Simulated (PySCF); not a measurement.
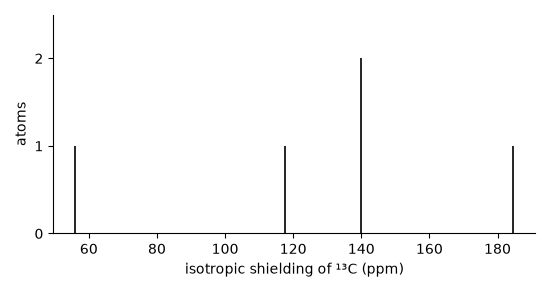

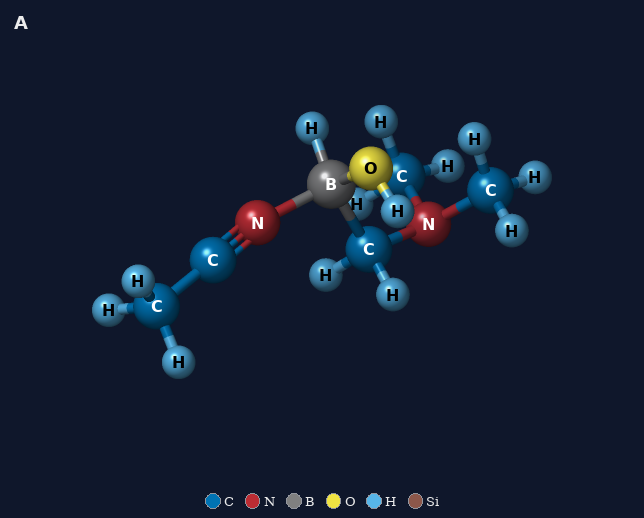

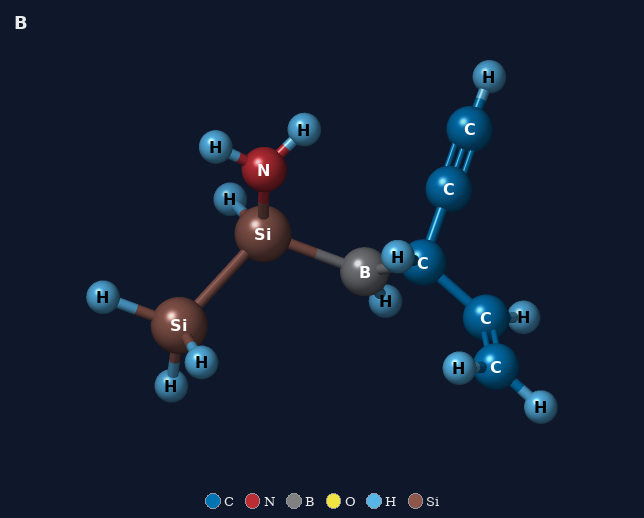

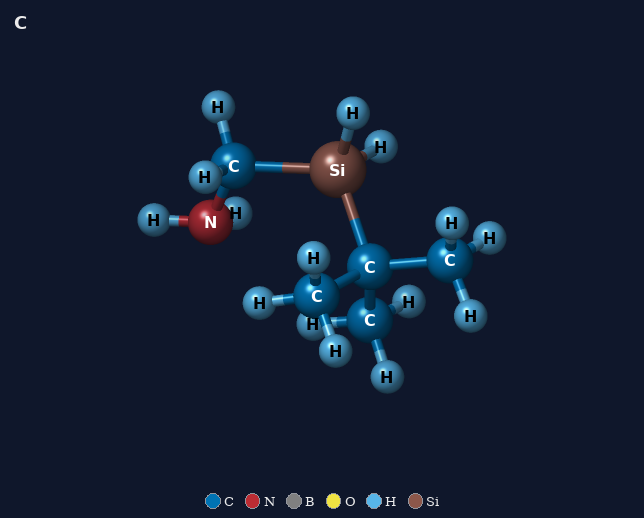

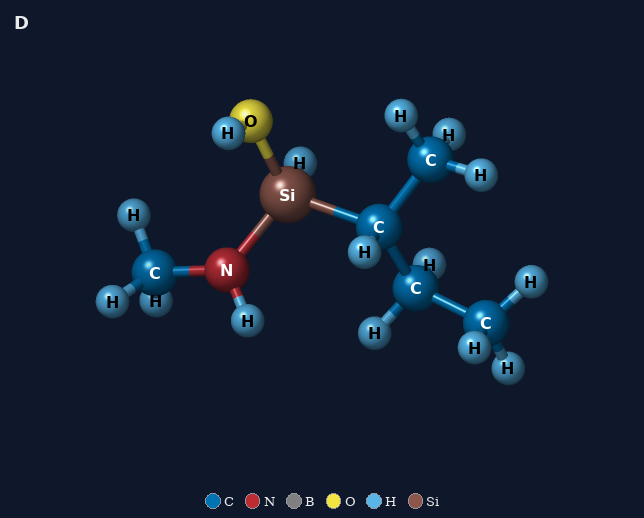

The sticks are computed shieldings of one of the molecules, for one fixed geometry (GFN2-xTB) with near-equal lines merged to their mean. Low shielding means a high chemical shift. Method: GIAO PBE0/pcSseg-1 NMR shielding, non-relativistic, gas phase (PySCF 2.14.0).

Question: Which molecule gives this pattern?

Answer: A, `CC#[N+][B@@H-](O)CN(C)C`. Its 5 C atoms give lines at 56.0, 117.5, 139.8 (2 atoms), 184.7 ppm.

The geometry is semi-empirical. Around B, Si such bond lengths and angles can be off by a tenth of an ångström or more and by several degrees, and values that hang on the shape move with them.

Cost: 4 timed runs behind this (PBE0/pcSseg-1 NMR shielding; inputs of 21 to 23 atoms) needed 62 s to 1.8 min of wall time each, on one thread of Arm Neoverse N1. The hosts were shared with other jobs.
